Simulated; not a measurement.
# 1T-NiSe2 monolayer in a perpendicular field

Wanted: the out-of-plane response of the 1T-NiSe2 monolayer. A positive field points along +c.

Method: plane-wave DFT, PBE-D3(BJ), built-in PAW.

### 1. The structure

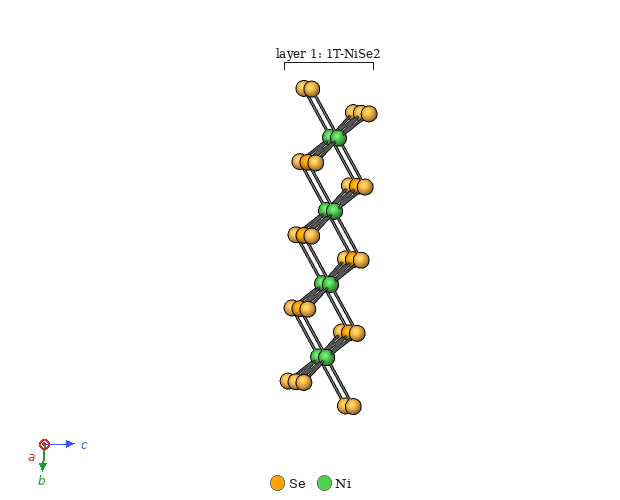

The starting structure, seen from the side, with the c axis across the page (selenium orange, nickel green). 1×3×1 cells are drawn. Some periodic images of atoms are drawn too.

The cell holds 3 atoms: 2 Se and 1 Ni. Its edges and angles: a = 3.550 Å, b = 3.550 Å, c = 35.441 Å, α = 90.0°, β = 90.0°, γ = 120.0°. Vacuum lies along c.

### 2. Relaxing the slab

The starting cell is a guess, so the in-plane lattice and the atoms are relaxed first, with the slab cut off from its images along the normal.

input.yaml

```yaml
crystal:
  lattice:
    - [3.55, 0.0, 0.0]
    - [-1.775, 3.0743901834, 0.0]
    - [0.0, 0.0, 35.4414840308]
  atoms:
    - { symbol: Se, position: [0.6666666667, 0.3333333333, 0.4683776781] }
    - { symbol: Ni, position: [0.0, 0.0, 0.5] }
    - { symbol: Se, position: [0.3333333333, 0.6666666667, 0.5316223219] }
  periodic: [true, true, false]
kpoints:
  mp_grid: { grid: [12, 12, 1] }
hamiltonian:
  xc: pbe
  dispersion: d3bj
scf:
  occupations: { method: fermi_dirac, width: 0.05 }
  convergence: { dr2_threshold: 1.0e-09 }
relax:
  f_tol: 0.004
  max_steps: 90
  cell: {}
output:
  write_potential: true
  write_density: true
  volumetric_format: npy
```

Command:

```sh
dft run input.yaml --threads 2 --pin off --max-ram 3072MiB --backend cpu --events-out ev --progress --plain --runs-dir out
```

Numbers of over 12 decimals in the logs are rounded to 6 here.

What it wrote:

```text
Warning: relax.cell: scf.convergence.dr2_threshold = 1e-9 eV is looser than the 2.00194948056e-10 eV advised for a relaxation that steers and ends on the stress (1e-10 eV for each atom of the cell: 3, times the square of relax.cell.stress_2d_tol = 0.05 N/m over 12.2 Å (the atoms' height at the walk's start and 5 Å past either face), 4.084e-2 GPa, over a crystal's default 0.05). What an SCF threshold leaves in a stress goes as its square root, and in the free energy as the threshold itself, and one threshold admits the most on a small cell: [figures from the program's tests cut] Set scf.convergence.dr2_threshold to 2.00194948056e-10 eV or tighter. [rest of the remark cut]
Engine: dft, x86_64-unknown-linux-gnu
Pseudopotentials: kind: paw
Pseudopotential: Se, paw, valence charge 16, recommended cutoff 420 eV (normal), Se.paw
Pseudopotential: Ni, paw, valence charge 18, recommended cutoff 420 eV (normal), Ni.paw
Functional definition: PBE
  parameter kappa = 0.804
  parameter beta = 0.066725
  exchange = pbe_x(kappa = kappa, mu = beta*pi^2/3)
  correlation = pbe_c(beta = beta)
Crystal: 3 atoms, lattice volume = 386.811 Å³
Basis set: ecut = 420 eV, 7481 PW (Γ), exchange–correlation on 48×48×480 points (8 copies of the dense FFT grid, shifted against one another)
Bands: 30, of which v1, the nominal top of the filled ones, is band 25 counted from 1 (24 counted from 0)
Symmetry: 12 space group operations
Space group: P-3m1 (ITA 164), of the structure as read, at distance tolerance 7.3e-5 Å
k-points: 19 of 144
Non-local potential: Se, projectors of the file, l = 0: 2, l = 1: 2, l = 2: 3, l = 3: 1
Non-local potential: Ni, projectors of the file, l = 0: 3, l = 1: 2, l = 2: 3, l = 3: 1
PAW form: soft (Blöchl's): semilocal exchange-correlation on the pseudo side does not see the compensation charge
PAW one-centre angular grid: Se, 590 points (default); XC on 64 Gauss nodes
PAW one-centre angular grid: Ni, 590 points (default); XC on 64 Gauss nodes
Initial density: superposition of atomic densities (neutral atoms: chi_scale 0, normalization atom), corrected by the library's trained network
Initial wavefunctions: pseudopotential atomic-orbital guess
Functional: x = pbe(κ = 0.804, μ = 0.219515), c = pbe(β = 0.066725)
SCF iter   1: F=—  HF=-16779.263462 eV  |F-HF|=—  |Δ(HF+E_count)|=         —  Δρ=3.42e-3  dr2=3.68e-2  ethr=1.77e-3  ⟨swp⟩=13.4  Hψ=3531  notcnv=0
preconditioner: auto → LDOS  [insulator: Δε(μ)=0.393 eV  Ē_g=8.981 eV  σ=0.050 eV  W_gap=0.96  n_scr=20 (ndim 8)  ℏωp=8.9 eV  f_vac=0.829  D(μ)=0.10/eV (n_scr^D=2)  ε∞_Penn≈2.0  β→1.0]
SCF iter   2: F=—  HF=-16779.268569 eV  |F-HF|=—  |Δ(HF+E_count)|=   5.11e-3  Δρ=7.91e-3  dr2=1.81e-1  ethr=7.35e-5  ⟨swp⟩=4.2  Hψ=1606  notcnv=0
SCF iter   3: F=—  HF=-16779.256037 eV  |F-HF|=—  |Δ(HF+E_count)|=   1.25e-2  Δρ=2.78e-3  dr2=2.26e-2  ethr=7.35e-5  ⟨swp⟩=3.6  Hψ=1317  notcnv=0
SCF iter   4: F=—  HF=-16779.254000 eV  |F-HF|=—  |Δ(HF+E_count)|=   2.04e-3  Δρ=2.97e-4  dr2=2.91e-4  ethr=4.52e-5  ⟨swp⟩=2.9  Hψ=953  notcnv=0
SCF iter   5: F=—  HF=-16779.253872 eV  |F-HF|=—  |Δ(HF+E_count)|=   1.27e-4  Δρ=2.40e-4  dr2=1.35e-4  ethr=5.82e-7  ⟨swp⟩=3.0  Hψ=964  notcnv=0
SCF iter   6: F=—  HF=-16779.253855 eV  |F-HF|=—  |Δ(HF+E_count)|=   1.76e-5  Δρ=4.73e-5  dr2=4.58e-6  ethr=2.70e-7  ⟨swp⟩=2.9  Hψ=818  notcnv=0
SCF iter   7: F=—  HF=-16779.253910 eV  |F-HF|=—  |Δ(HF+E_count)|=   5.49e-5  Δρ=7.21e-5  dr2=1.64e-5  ethr=9.17e-9  ⟨swp⟩=3.5  Hψ=1314  notcnv=0
SCF iter   8: F=—  HF=-16779.253908 eV  |F-HF|=—  |Δ(HF+E_count)|=   1.56e-6  Δρ=7.67e-6  dr2=2.14e-7  ethr=9.17e-9  ⟨swp⟩=3.2  Hψ=938  notcnv=0
SCF iter   9: F=—  HF=-16779.253908 eV  |F-HF|=—  |Δ(HF+E_count)|=   1.43e-7  Δρ=6.65e-7  dr2=3.44e-9  ethr=4.29e-10  ⟨swp⟩=2.9  Hψ=951  notcnv=0
SCF iter  10: F=-16779.253908 eV  HF=-16779.253908 eV  |F-HF|=7.49e-10  |Δ(HF+E_count)|=   9.68e-9  Δρ=1.29e-7  dr2=4.34e-11  ethr=2.00e-12  ⟨swp⟩=12.4  Hψ=4531  notcnv=0
SCF 1 converged in 10 iterations: F = -16779.253908 eV  dr2 = 4.34e-11
  greatest PAW one-centre occupation: 1.000 electrons in one spin orbital (limit 2), on the Ni atom at site 1 (counted from 0), in its partial waves of l = 1
relax step   1: F+E_penalty+E_count = -16779.25390828 eV  Δ(F+E_penalty+E_count) = +0.000e0 eV  max|allowed force component| = 1.262e0 eV/Å  Δτ_max = 0.0000 Å  P = +1.935 N/m  Ω = 386.811 Å³  fix = [c, alpha, beta]  reactions: c +0.000 N/m  (10 SCF iters, accepted)
Crystal: 3 atoms, lattice volume = 373.921 Å³
Basis set: ecut = 420 eV, 7277 PW (Γ), exchange–correlation on 48×48×480 points (8 copies of the dense FFT grid, shifted against one another)
Initial density: handed on by an earlier stage of this run
Initial wavefunctions: those handed on with the density
iter 1 solved again at ethr=8.96e-5 eV; its pass at ethr=3.10e-3 eV (dr2=4.48e-2 eV) is discarded
SCF iter   1: F=—  HF=-16779.406892 eV  |F-HF|=—  |Δ(HF+E_count)|=         —  Δρ=5.67e-3  dr2=4.64e-2  ethr=8.96e-5  ⟨swp⟩=3.0  Hψ=3797  notcnv=0
preconditioner: auto → LDOS  [metal: Δε(μ)=0.097 eV  Ē_g=8.802 eV  σ=0.050 eV  W_gap=0.39  n_scr=22 (ndim 8)  ℏωp=9.0 eV  f_vac=0.820  D(μ)=0.60/eV (n_scr^D=6)  β→1.0]
SCF iter   2: F=—  HF=-16779.413919 eV  |F-HF|=—  |Δ(HF+E_count)|=   7.03e-3  Δρ=7.41e-3  dr2=1.44e-1  ethr=8.96e-5  ⟨swp⟩=3.2  Hψ=1203  notcnv=0  recentre
SCF iter   3: F=—  HF=-16779.402611 eV  |F-HF|=—  |Δ(HF+E_count)|=   1.13e-2  Δρ=3.29e-3  dr2=2.62e-2  ethr=8.96e-5  ⟨swp⟩=3.5  Hψ=1391  notcnv=0  defer=1
SCF iter   4: F=—  HF=-16779.400511 eV  |F-HF|=—  |Δ(HF+E_count)|=   2.10e-3  Δρ=3.39e-4  dr2=3.85e-4  ethr=5.23e-5  ⟨swp⟩=2.2  Hψ=894  notcnv=0  defer=1
SCF iter   5: F=—  HF=-16779.400493 eV  |F-HF|=—  |Δ(HF+E_count)|=   1.83e-5  Δρ=9.40e-5  dr2=2.79e-5  ethr=7.70e-7  ⟨swp⟩=3.1  Hψ=1208  notcnv=0  defer=1
SCF iter   6: F=—  HF=-16779.400502 eV  |F-HF|=—  |Δ(HF+E_count)|=   8.89e-6  Δρ=1.70e-5  dr2=1.20e-6  ethr=5.59e-8  ⟨swp⟩=3.3  Hψ=1111  notcnv=0  defer=1
SCF iter   7: F=—  HF=-16779.400536 eV  |F-HF|=—  |Δ(HF+E_count)|=   3.45e-5  Δρ=2.87e-6  dr2=4.10e-8  ethr=2.40e-9  ⟨swp⟩=3.2  Hψ=1072  notcnv=0  defer=1
SCF iter   8: F=—  HF=-16779.400537 eV  |F-HF|=—  |Δ(HF+E_count)|=   6.22e-7  Δρ=2.61e-6  dr2=1.78e-8  ethr=8.20e-11  ⟨swp⟩=3.1  Hψ=1198  notcnv=0  defer=1
SCF iter   9: F=—  HF=-16779.400537 eV  |F-HF|=—  |Δ(HF+E_count)|=   2.24e-7  Δρ=6.16e-7  dr2=1.17e-9  ethr=3.55e-11  ⟨swp⟩=2.3  Hψ=795  notcnv=0  defer=1
SCF iter  10: F=-16779.400537 eV  HF=-16779.400537 eV  |F-HF|=4.73e-9  |Δ(HF+E_count)|=   1.00e-9  Δρ=1.10e-7  dr2=3.53e-11  ethr=2.00e-12  ⟨swp⟩=10.5  Hψ=3917  notcnv=0
[...]
SCF iter   2: F=—  HF=-16779.401250 eV  |F-HF|=—  |Δ(HF+E_count)|=   1.43e-5  Δρ=7.46e-5  dr2=9.23e-6  ethr=1.52e-7  ⟨swp⟩=2.3  Hψ=1110  notcnv=0
SCF iter   3: F=—  HF=-16779.401247 eV  |F-HF|=—  |Δ(HF+E_count)|=   3.16e-6  Δρ=2.56e-5  dr2=1.88e-6  ethr=1.85e-8  ⟨swp⟩=3.0  Hψ=1203  notcnv=0
SCF iter   4: F=—  HF=-16779.401277 eV  |F-HF|=—  |Δ(HF+E_count)|=   3.03e-5  Δρ=2.13e-5  dr2=1.01e-6  ethr=3.77e-9  ⟨swp⟩=3.0  Hψ=1230  notcnv=0
SCF iter   5: F=—  HF=-16779.401277 eV  |F-HF|=—  |Δ(HF+E_count)|=   2.03e-7  Δρ=3.60e-6  dr2=1.26e-7  ethr=2.01e-9  ⟨swp⟩=2.1  Hψ=740  notcnv=0
SCF iter   6: F=—  HF=-16779.401277 eV  |F-HF|=—  |Δ(HF+E_count)|=   7.07e-8  Δρ=1.23e-6  dr2=9.30e-9  ethr=2.53e-10  ⟨swp⟩=3.3  Hψ=1034  notcnv=0
SCF iter   7: F=—  HF=-16779.401277 eV  |F-HF|=—  |Δ(HF+E_count)|=   4.84e-8  Δρ=7.63e-7  dr2=2.69e-9  ethr=1.86e-11  ⟨swp⟩=3.3  Hψ=1263  notcnv=0
SCF iter   8: F=-16779.401277 eV  HF=-16779.401277 eV  |F-HF|=3.82e-10  |Δ(HF+E_count)|=   1.24e-8  Δρ=2.41e-7  dr2=1.72e-10  ethr=2.00e-12  ⟨swp⟩=10.7  Hψ=3871  notcnv=0
SCF 3 converged in 8 iterations: F = -16779.401277 eV  dr2 = 1.72e-10
relax step   3: F+E_penalty+E_count = -16779.40127707 eV  Δ(F+E_penalty+E_count) = -7.399e-4 eV  max|allowed force component| = 1.693e-2 eV/Å  Δτ_max = 0.0083 Å  P = -0.042 N/m  Ω = 374.360 Å³  energy of the carried Pulay correction = +2.810e-4 eV  fix = [c, alpha, beta]  reactions: c -0.000 N/m  (8 SCF iters, accepted)
[...]
relax step   4: F+E_penalty+E_count = -16779.40130456 eV  Δ(F+E_penalty+E_count) = -2.749e-5 eV  max|allowed force component| = 3.701e-4 eV/Å  Δτ_max = 0.0020 Å  P = -0.001 N/m  Ω = 374.465 Å³  energy of the carried Pulay correction = +2.786e-4 eV  fix = [c, alpha, beta]  reactions: c -0.000 N/m  (6 SCF iters, accepted)
Initial wavefunctions: pseudopotential atomic-orbital guess (no wavefunctions were taken with the density)
iter 1 solved again at ethr=3.96e-7 eV; its pass at ethr=3.10e-3 eV (dr2=1.98e-4 eV) is discarded
SCF iter   1: F=—  HF=-16779.400989 eV  |F-HF|=—  |Δ(HF+E_count)|=         —  Δρ=1.10e-5  dr2=7.90e-8  ethr=3.96e-7  ⟨swp⟩=5.9  Hψ=5421  notcnv=0
eigensolver tolerance schedule: the retry pair's looser diagonalisation over-reported the residual by 2506.71 of it (diagonalisation noise at 0.47 of the residual, at the tolerance the schedule requests for it); recorded, not acted on — ethr = c·dr2/N_el stays at c = 1.0e-1
preconditioner: auto → LDOS  [metal: Δε(μ)=0.092 eV  Ē_g=8.823 eV  σ=0.050 eV  W_gap=0.37  n_scr=22 (ndim 8)  ℏωp=9.0 eV  f_vac=0.821  D(μ)=0.61/eV (n_scr^D=6)  β→1.0]
SCF iter   2: F=—  HF=-16779.401045 eV  |F-HF|=—  |Δ(HF+E_count)|=   5.57e-5  Δρ=6.56e-5  dr2=1.13e-5  ethr=1.58e-10  ⟨swp⟩=5.1  Hψ=1941  notcnv=0
SCF iter   3: F=—  HF=-16779.401043 eV  |F-HF|=—  |Δ(HF+E_count)|=   2.24e-6  Δρ=3.70e-5  dr2=3.92e-6  ethr=1.58e-10  ⟨swp⟩=4.0  Hψ=1384  notcnv=0
SCF iter   4: F=—  HF=-16779.401044 eV  |F-HF|=—  |Δ(HF+E_count)|=   8.28e-7  Δρ=1.02e-5  dr2=2.68e-7  ethr=1.58e-10  ⟨swp⟩=3.0  Hψ=1238  notcnv=0
SCF iter   5: F=—  HF=-16779.401044 eV  |F-HF|=—  |Δ(HF+E_count)|=   1.76e-7  Δρ=2.05e-6  dr2=1.29e-8  ethr=1.58e-10  ⟨swp⟩=2.5  Hψ=926  notcnv=0
SCF iter   6: F=—  HF=-16779.401044 eV  |F-HF|=—  |Δ(HF+E_count)|=   5.21e-8  Δρ=7.39e-7  dr2=1.38e-9  ethr=2.58e-11  ⟨swp⟩=2.1  Hψ=749  notcnv=0
iter 7 met the thresholds in force, and the SCF goes on: an eigenvalue changes by 2.13 meV, over its tolerance of 1.05 meV (output.eigenvalues, Limitations)
SCF iter   7: F=-16779.401044 eV  HF=-16779.401044 eV  |F-HF|=4.15e-10  |Δ(HF+E_count)|=   5.86e-9  Δρ=1.53e-7  dr2=5.59e-11  ethr=2.00e-12  ⟨swp⟩=16.9  Hψ=4558  notcnv=0
iter 8 met the thresholds in force, and the SCF goes on: an eigenvalue changes by 1.86 meV, over its tolerance of 1.00 meV (output.eigenvalues, Limitations)
SCF iter   8: F=-16779.401044 eV  HF=-16779.401044 eV  |F-HF|=2.04e-10  |Δ(HF+E_count)|=  1.46e-10  Δρ=9.76e-9  dr2=2.13e-13  ethr=1.00e-12  ⟨swp⟩=8.0  Hψ=3294  notcnv=0
Mixer restart at iter 8: flushing history
SCF iter   9: F=-16779.401044 eV  HF=-16779.401044 eV  |F-HF|=7.28e-11  |Δ(HF+E_count)|=  3.60e-10  Δρ=4.22e-8  dr2=7.38e-12  ethr=1.00e-12  ⟨swp⟩=6.8  Hψ=3040  notcnv=0
SCF 5 converged in 9 iterations: F = -16779.401044 eV  dr2 = 7.38e-12
relax step   5: F+E_penalty+E_count = -16779.40104392 eV  Δ(F+E_penalty+E_count) = +2.606e-4 eV  max|allowed force component| = 4.936e-4 eV/Å  Δτ_max = 0.0000 Å  P = +0.000 N/m  Ω = 374.465 Å³  fix = [c, alpha, beta]  reactions: c +0.000 N/m  stress off target by 3.83e-4 N/m on what of the cell is left free  SCF on the basis re-selected at this cell (its energy is not comparable with the rows above)  (9 SCF iters)
basis re-selected at this cell: Δ(F+E_penalty+E_count) = +2.606e-4 eV, ΔP = +0.001 N/m vs the last step (what re-selecting the basis moved, of the pressure what is left beyond the Pulay correction that the steps carried, after the strain that the cell walked since its last selection, with what the two solves' SCF thresholds leave and, on support functions, any second-order correction that the steps lacked; it is no m [...]
SCF converged after 9 iterations
an eigenvalue changed by more than its tolerance at an iteration that met the thresholds in force, so the SCF went on 2 times, its first undamped step at iteration 8: the last check found none over its tolerance
Free energy (F): -16779.401044 eV
Harris-Foulkes:  -16779.401044 eV  (|F-HF|=7.28e-11)
Internal energy: -16779.395370 eV  (E = F + TS)
E sigma→0 (E₀):  -16779.398207 eV
Entropy (-TS):   -0.005674 eV (-1.891 meV/atom)
Fermi energy:    -4.898147 eV
--- Per-component energies (eV) ---
  E_band       = -1911.208635
  E_kinetic    = 518.601209
  E_local      = -171273.848774  (includes V_loc(G=0)·N_el)
  E_nonlocal   = -556.568281
  E_hartree    = 84896.024874
  E_xc         = -292.927115
  E_vxc        = -305.325587  (∫ρ·V_xc dr)
  E_paw        = -5451.647632  (= ΣΔE_a)
  E_vpaw       = -86.115860  (= ΣTr[D̂ρ^β])
  E_aug_tail   = -0.000647  (compensation charges beyond the density's cutoff)
  E_ewald      = 75381.766820
  E_disp       = -0.795825  (pairwise vdW)
  E_smearing   = -0.005674  (= −TS)
  E_closure    = -0.000000  (closes the sum)
  Σ components = -16779.401044   (vs F -16779.401044, Δ=0.00e0)
--- Forces (eV/Å), atoms counted from 1 ---
  atom   1  Se     0.00000000    -0.00000000    -0.00049357
  atom   2  Ni     0.00000000     0.00000000     0.00000000
  atom   3  Se     0.00000000     0.00000000     0.00049357
  max |Σ_I F_I| component: 1.16e-18 eV/Å
--- 2D stress c σ (N/m, compression-positive) ---
        0.000383      -0.000000       0.000000
       -0.000000       0.000383       0.000000
        0.000000       0.000000       0.000000
  P = ½ c Tr σ = 0.0004 N/m
--- Band table (eV; the first three rows and the last of 19) ---
  k-point 0: bands = [... 21 lower, -6.6972, -5.9858, -4.9026, -4.9026, -3.3440, -3.3440, -0.7186, -0.3831, ... 1 higher]
  k-point 1: bands = [... 21 lower, -6.7773, -5.8549, -5.3038, -5.0233, -3.7658, -3.3903, -0.5578, -0.2766, ... 1 higher]
  k-point 2: bands = [... 21 lower, -7.0127, -5.9761, -5.5450, -5.3630, -4.5669, -3.4747, -0.1862, 0.0073, ... 1 higher]
  k-point 18: bands = [... 21 lower, -8.1355, -7.3307, -6.6589, -6.6589, -4.4982, -4.4982, 1.0163, 2.7156, ... 1 higher]
  the weakly bound empty levels are not read free of the cell's end (no_gap_told)
--- Relaxed structure (4 steps of the walk, 4 accepted, 1 SCFs on fresh bases) ---
  F+E_penalty+E_count = -16779.40104392 eV   max|allowed force component| = 4.936e-4 eV/Å   (the final SCF, on the basis selected at the relaxed cell)
  cell:  # Å, volume = 374.4653 Å³
    - [3.492887, 0.0, 0]
    - [-1.746443, 3.024929, 0]
    - [0, 0, 35.4414840308]
  atoms:
    - { symbol: Se, position: [0.666667, 0.333333, 0.464487] }
    - { symbol: Ni, position: [0, 0, 0.500000] }
    - { symbol: Se, position: [0.333333, 0.666667, 0.535513] }
```

Run time: 26 s. Hardware: 2 threads of Intel Xeon Platinum 8375C at 2.90GHz (Ice Lake), shared host; peak memory 0.74 GiB; 50 s of CPU time.

This run has no spin polarisation, although Ni can carry a moment.

The steps of the relaxation:

| step | energy less that of the first step (eV) | largest force component (eV/Å) | volume (Å³) |
| --- | --- | --- | --- |
| 1 | 0.0000 | 1.2618 | 386.81 |
| 2 | -0.1466 | 0.0851 | 373.92 |
| 3 | -0.1474 | 0.0169 | 374.36 |
| 4 | -0.1474 | 0.0004 | 374.47 |
| 5* | -0.1471 | 0.0005 | 374.47 |

Relaxation steps marked * repeat the geometry before them on a plane-wave basis chosen anew for their cell, so energy and pressure can jump there.

Forces are held to the 12 operations that the run works with; a distortion that breaks them can't arise in this run.

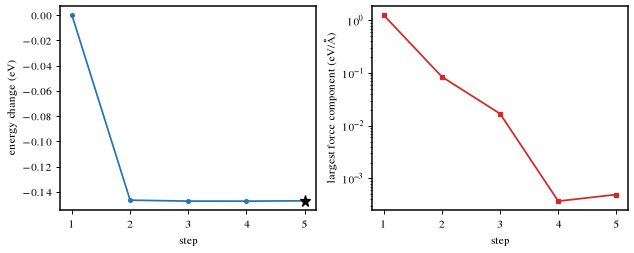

Energy and largest force along the relaxation. Stars mark steps on a basis chosen anew.

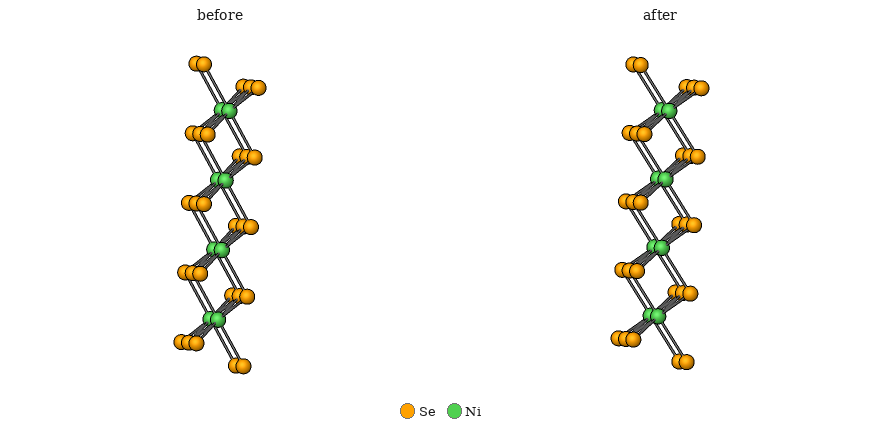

Before and after, at one scale.

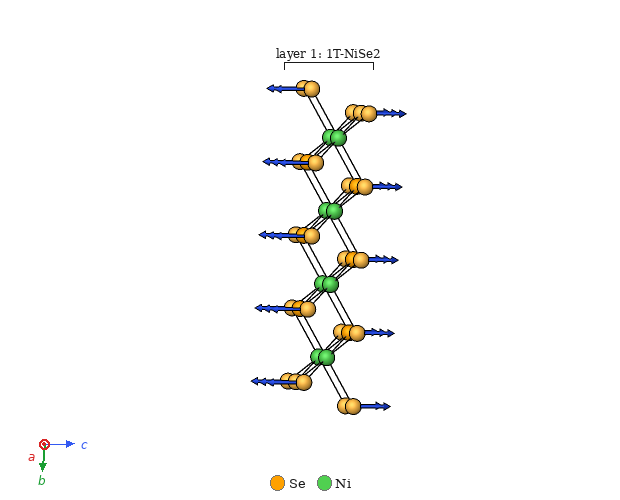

Displacements in the relaxation, exaggerated, measured against the changing cell; the longest in the cell stands for 0.14 Å. 1×3×1 cells are drawn. Some periodic images of atoms are drawn too.

```csv
cell as run,before,after,change
a (Å),3.550,3.493,-1.6 %
b (Å),3.550,3.493,-1.6 %
```

The atoms that moved most (Å, along periodic axes as changes of fractional coordinates times the final cell, across vacuum about the mean position):

| atom | dx | dy | dz | length |
| --- | --- | --- | --- | --- |
| Se1 | 0.000 | 0.000 | -0.138 | 0.138 |
| Se3 | 0.000 | 0.000 | 0.138 | 0.138 |

The relaxed structure:

```xyz
3
Lattice="3.4929 0.0000 0.0000 -1.7464 3.0249 0.0000 0.0000 0.0000 35.4415" Properties=species:S:1:pos:R:3
Se    1.7464    1.0083   16.4621
Ni    0.0000    0.0000   17.7207
Se    0.0000    2.0166   18.9794
```

Numbers from this step:

```
energy at zero smearing : -16779.3982 eV
```

The lattice constant a goes from 3.550 to 3.493 Å.

(Continued in part 2 of 2.)

[Logs are printed without paths, hosts, clocks, repeated set-up lines and the standing remarks that a program may print on its own settings, such as how far it seeks lower states.]

[Hosts, paths, dates, database ids (printed as entryN), source tags and the programs' standing remarks are cut or masked in the printed files.]

[Maps of the electrostatic potential energy from the program leave out the sawtooth potential of an applied field or a dipole correction, so their vacuum need not be flat; planar profiles and work functions include it.]
